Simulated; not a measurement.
# The F-CC-F chair bilayer (AA) between two gates, part 4 of 4

Aim: charge, voltage and capacitance of the F-CC-F chair bilayer (AA) in a field-effect set-up.

unnamed code; plane-wave DFT, PBE-D3(BJ), unnamed-code PAW.

So far. Step 9 (Gated layer, added electrons -15×10¹³ per cm²): Against the uncharged case this takes -9.56 V.

## 13. Varying the input

A run with a changed input: it repeats the earlier run at 3 × 10¹³ added electrons per cm² with basis.ecutwfc to 500 eV and scf.algorithm to density_mixing.

input.yaml

```yaml
crystal:
  lattice:
    - [2.5978510607, 0.0, 0.0]
    - [-1.2989255304, 2.2498050139, 0.0]
    - [0.0, 0.0, 48.1736008508]
  atoms:
    - { symbol: F, position: [0.6666666667, 0.3333333333, 0.4047860167] }
    - { symbol: C, position: [0.6666666667, 0.3333333333, 0.4332547376] }
    - { symbol: C, position: [0.3333333333, 0.6666666667, 0.4434710898] }
    - { symbol: F, position: [0.3333333333, 0.6666666667, 0.4719334672] }
    - { symbol: F, position: [0.6666666667, 0.3333333333, 0.5280665328] }
    - { symbol: C, position: [0.6666666667, 0.3333333333, 0.5565289102] }
    - { symbol: C, position: [0.3333333333, 0.6666666667, 0.5667452624] }
    - { symbol: F, position: [0.3333333333, 0.6666666667, 0.5952139833] }
  periodic: [true, true, false]
  symmetry: { detect: true }
total_charge: -0.017534
kpoints:
  mp_grid: { grid: [48, 48, 1] }
hamiltonian:
  xc: pbe
  dispersion: d3bj
scf:
  occupations: { method: fermi_dirac, width: 0.05 }
  convergence: { dr2_threshold: 1.0e-10 }
  algorithm: density_mixing
output:
  forces: true
  eigenvalues: true
  write_potential: true
  write_density: true
  volumetric_format: npy
external_charges:
  - { charge: 0, barrier: 10, axis: 3, height: 33.174, sigma: 0.25 }
  - { charge: 0.008767, axis: 3, height: 34.674, sigma: 0.5 }
  - { charge: 0, barrier: 10, axis: 3, height: 15.0, sigma: 0.25 }
  - { charge: 0.008767, axis: 3, height: 13.5, sigma: 0.5 }
basis:
  ecutwfc: "500 eV"
```

Launch:

```sh
$ dft run input.yaml --threads 4 --pin off --max-ram 6144MiB --backend cpu --events-out ev --progress --plain --runs-dir out
```

Numbers of over 12 decimals in the logs are rounded to 6 here.

What it wrote:

```text
[...]
Crystal: 8 atoms, lattice volume = 281.558 Å³
Basis set: ecut = 500 eV, 7207 PW (Γ), exchange–correlation on 40×40×720 points (8 copies of the dense FFT grid, shifted against one another)
Bands: 31, of which v1, the nominal top of the filled ones, is band 22 counted from 1 (21 counted from 0)
Symmetry: 6 space group operations
k-points: 217 of 2304 (time reversal used)
[...]
SCF iter   1: F=—  HF=-4234.821377 eV  |F-HF|=—  |Δ(HF+E_count)|=         —  Δρ=6.37e-2  dr2=5.17e0  ethr=3.10e-3  ⟨swp⟩=11.7  Hψ=51927  notcnv=0  defer=155
[...]
SCF iter  12: F=-4233.369287 eV  HF=-4233.369287 eV  |F-HF|=5.82e-10  |Δ(HF+E_count)|=   2.56e-9  Δρ=9.81e-8  dr2=1.64e-11  ethr=1.00e-12  ⟨swp⟩=25.7  Hψ=69393  notcnv=0
SCF 1 converged in 12 iterations: F = -4233.369287 eV  dr2 = 1.64e-11
[...]
SCF converged after 12 iterations
Free energy (F): -4233.369287 eV
[...]
Internal energy: -4233.368211 eV  (E = F + TS)
E sigma→0 (E₀):  -4233.368749 eV
Entropy (-TS):   -0.001076 eV (-0.134 meV/atom)
Fermi energy:    -2.916183 eV
[...]
--- Forces (eV/Å), atoms and charges each counted from 1 ---
  atom   1  F     -0.00000000     0.00000000    -0.10212125
  atom   2  C     -0.00000000    -0.00000000     0.13410084
  atom   3  C      0.00000000     0.00000000    -0.04718011
  atom   4  F      0.00000000     0.00000000     0.01415024
  atom   5  F      0.00000000     0.00000000    -0.01415119
  atom   6  C     -0.00000000    -0.00000000     0.04717726
  atom   7  C      0.00000000     0.00000000    -0.13409615
  atom   8  F      0.00000000    -0.00000000     0.10212037
  external charge   1     0.00000000     0.00000000     0.00000621
  external charge   2     0.00000000     0.00000000    -0.00118975
  external charge   3     0.00000000     0.00000000    -0.00000622
  external charge   4     0.00000000     0.00000000     0.00118975
  max |Σ_I F_I| component, the external charges' with the atoms': 9.84e-9 eV/Å
--- Band table (eV; the first three rows and the last of 217) ---
  k-point 0: bands = [... 18 lower, -6.1360, -6.1360, -6.1295, -6.1295, -3.0487, -2.7791, 1.1263, 1.1425, ... 5 higher]
  k-point 1: bands = [... 18 lower, -6.1689, -6.1623, -6.1474, -6.1408, -3.0220, -2.7520, 1.1358, 1.1527, ... 5 higher]
  k-point 2: bands = [... 18 lower, -6.2638, -6.2571, -6.1808, -6.1739, -2.9453, -2.6745, 1.1615, 1.1799, ... 5 higher]
  k-point 216: bands = [... 18 lower, -9.7698, -9.7698, -9.1858, -9.1139, 2.7814, 2.7814, 2.8495, 2.8495, ... 5 higher]
```

It took 91 s on 4 threads of Intel Xeon 6975P-C (Granite Rapids), shared host; peak memory 2 GiB; 6 min of CPU time.

This step gave:

| Quantity | Value |
| --- | --- |
| energy at zero smearing | -4233.3687 eV |
| potential beyond the upper barrier and gate, less the barrier, from the Fermi level | 2.916 eV |

Force by atom:

| atom | x (eV/Å) | y (eV/Å) | z (eV/Å) | size |
| --- | --- | --- | --- | --- |
| F1 | 0.000 | 0.000 | -0.102 | 0.102 |
| C2 | 0.000 | 0.000 | 0.134 | 0.134 |
| C3 | 0.000 | 0.000 | -0.047 | 0.047 |
| F4 | 0.000 | 0.000 | 0.014 | 0.014 |
| F5 | 0.000 | 0.000 | -0.014 | 0.014 |
| C6 | 0.000 | 0.000 | 0.047 | 0.047 |
| C7 | 0.000 | 0.000 | -0.134 | 0.134 |
| F8 | 0.000 | 0.000 | 0.102 | 0.102 |

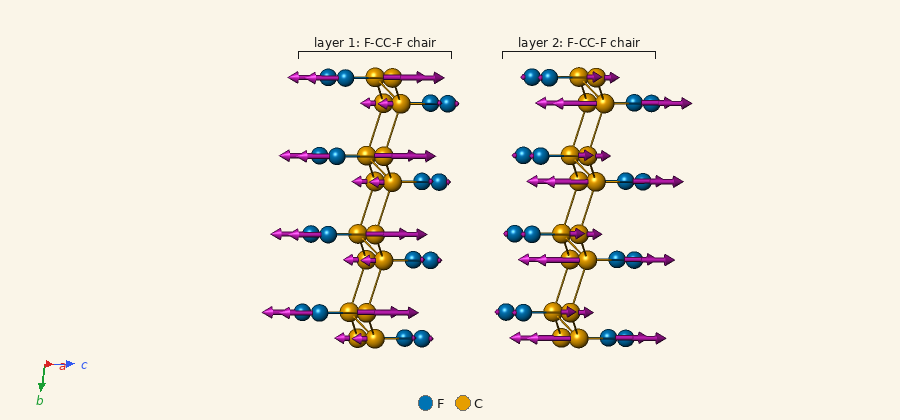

Force as arrows, the longest 0.134 eV/Å. 2×4×1 cells are drawn.

| quantity | this run | earlier run | difference |
| --- | --- | --- | --- |
| potential beyond the upper barrier and gate, less the barrier, from the Fermi level (eV) | 2.916 | 2.919 | -0.0022 |

Nothing in the table moves by 0.01 in its unit.

## 14. Varying the input

This step: plane-wave DFT, PBE-D3(BJ), unnamed-code PAW, but for the change named below (unnamed code).

Another changed input: it repeats the earlier run at 3 × 10¹³ added electrons per cm² with hamiltonian.pseudopotentials to kind: paw, source: jth.

input.yaml: that of step 13 with these lines changed.

```diff
@@ -22,2 +22,3 @@
   dispersion: d3bj
+  pseudopotentials: { kind: paw, source: jth }
 scf:
@@ -25,3 +26,2 @@
   convergence: { dr2_threshold: 1.0e-10 }
-  algorithm: density_mixing
 output:
@@ -37,3 +37 @@
   - { charge: 0.008767, axis: 3, height: 13.5, sigma: 0.5 }
-basis:
-  ecutwfc: "500 eV"
```

What it wrote:

```text
Warning: <dir> the checks of this F dataset prove no rule for summing its radial tables, as where they were carried onto another mesh than they were made on, and Gregory's rule is taken, under which a leading mesh point left out moves its sums only by what lay on the interval it spanned. That does not make them correct, and they differ from Quantum ESPRESSO's on this file; a re-export a fraction of a mesh step off can move them. hamiltonian.pseudopotentials.radial_quadrature: simpson_from_first_knot sums it by `pw.x`'s rule; on a PAW file no value gives `pw.x`'s numbers. What more to know: hamiltonian.pseudopotentials.radial_quadrature, in the input reference
Warning: <dir> the checks of this C dataset prove no rule for summing its radial tables, as where they were carried onto another mesh than they were made on, and Gregory's rule is taken, under which a leading mesh point left out moves its sums only by what lay on the interval it spanned. That does not make them correct, and they differ from Quantum ESPRESSO's on this file; a re-export a fraction of a mesh step off can move them. hamiltonian.pseudopotentials.radial_quadrature: simpson_from_first_knot sums it by `pw.x`'s rule; on a PAW file no value gives `pw.x`'s numbers. What more to know: hamiltonian.pseudopotentials.radial_quadrature, in the input reference
Engine: dft, x86_64-unknown-linux-gnu
Pseudopotentials: kind: paw
Pseudopotential: F, paw, valence charge 7, recommended cutoff 1500 eV (normal), F.paw
Pseudopotential: C, paw, valence charge 4, recommended cutoff 780 eV (normal), C.paw
Functional definition: PBE
  parameter kappa = 0.804
  parameter beta = 0.066725
  exchange = pbe_x(kappa = kappa, mu = beta*pi^2/3)
  correlation = pbe_c(beta = beta)
name one with --spill-dir DIR, on a local disk that has 896.1 MiB free on top of a fifth of its size, which is kept free (a 1 TiB disk: 205.68 GiB free)
with nothing else changed it takes a maximum of at least 6.05 GiB, with nothing to spare, and 6.65 GiB leaves up to a tenth: --max-ram 6.65GiB where that set the maximum, else more of the term that did, and with no share typed, where 6.65 GiB is over 0.88 of the host's memory or its container's limit, a share of 0.88 or more that holds the maximum too (--max-ram-frac F), where one does; The budget is ten elevenths of [...]
```

It took 6.1 s on 4 threads; peak memory 0.89 GiB.

The program refused the input before any cycle.

## 15. Results

| Item | Value |
| --- | --- |
| gap with uncharged gates | 3.09 eV |
| gate voltage at 15×10¹³ holes per cm² | -9.56 V |
| gate voltage at 15×10¹³ electrons per cm² | +9.43 V |
| total capacitance near 11.5×10¹³ holes per cm² | 3.01 µF/cm² |

Putting 15×10¹³ holes per cm² on the layer takes -9.56 V on the gates; how far the Fermi level moves against the bands is taken for single layers without spin and with an even electron count alone. Between the first holes and the first electrons the voltage runs over 6.32 V: the drop across the plates for that charge, plus the way of the Fermi level through the region of the 3.09 eV gap. The zero of the voltage lies where the smearing puts the uncharged Fermi level. Plates 6 Å apart on both sides would give 2.95 µF/cm² in vacuum; the computed total runs from 1.5 to 3.19 µF/cm². A value over that of the plates means that the screening charge has its centre outside the outer atoms; a low density of states works the other way. Few carriers sample few k-points, so the slopes at the lowest densities depend on the mesh and on the temperature. The gates are charged sheets behind model barriers, not atoms.

[Logs are printed without paths, hosts, clocks, repeated set-up lines and the standing remarks that a program may print on its own settings, such as how far it seeks lower states.]

[Hosts, paths, dates, database ids (printed as entryN), source tags and the programs' standing remarks are cut or masked in the printed files.]

[Maps of the electrostatic potential energy from the unnamed code leave out the sawtooth potential of an applied field or a dipole correction, so their vacuum need not be flat; planar profiles and work functions include it.]
